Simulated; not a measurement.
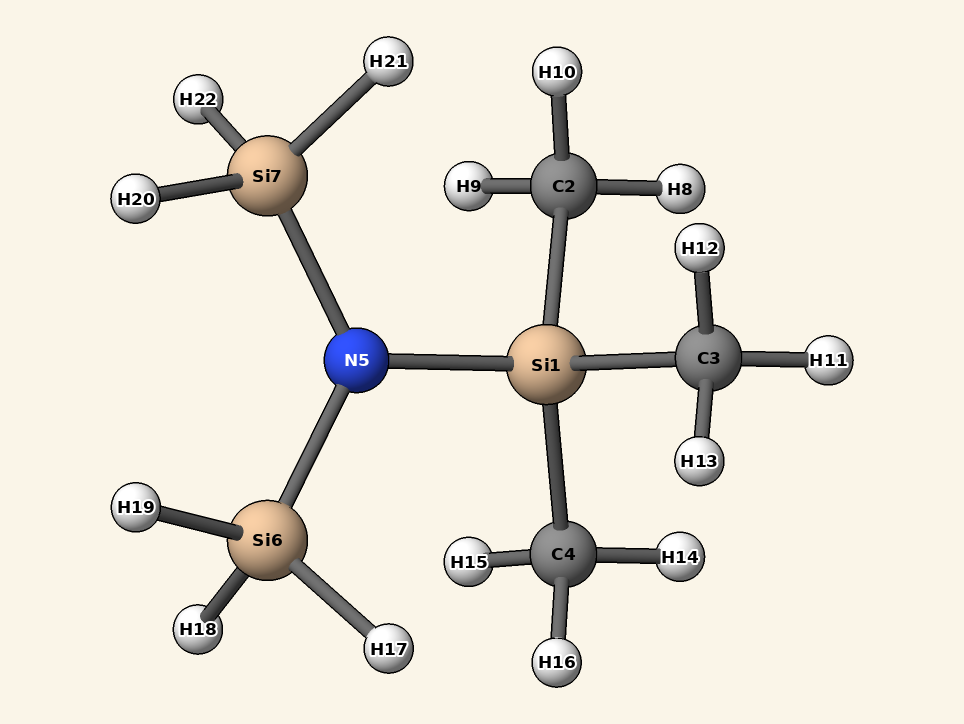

The questions are on Mulliken charges. The computed structure is the end point of a PBE0-D4/def2-TZVP optimisation. Method: RKS PBE0-D4/def2-TZVP.

Give the Mulliken charges atom by atom.

```tsv
atom	value (e)
Si1	0.28
C2	−0.48
C3	−0.45
C4	−0.48
N5	−0.27
Si6	0.15
Si7	0.15
H8	0.14
H9	0.14
H10	0.15
H11	0.13
H12	0.14
H13	0.14
H14	0.14
H15	0.14
H16	0.15
H17	−0.03
H18	−0.04
H19	−0.02
H20	−0.02
H21	−0.03
H22	−0.04
```

Mulliken values depend strongly on the basis set and can even reverse the polarity of a bond.

Timing: the PBE0-D4/def2-TZVP relaxation behind this (22 atoms in its input) took 22 s (wall time) on one NVIDIA H100 GPU, with 4 threads of AMD EPYC 7R13. The host and GPU were shared, so the time is rough. The program was a development build.
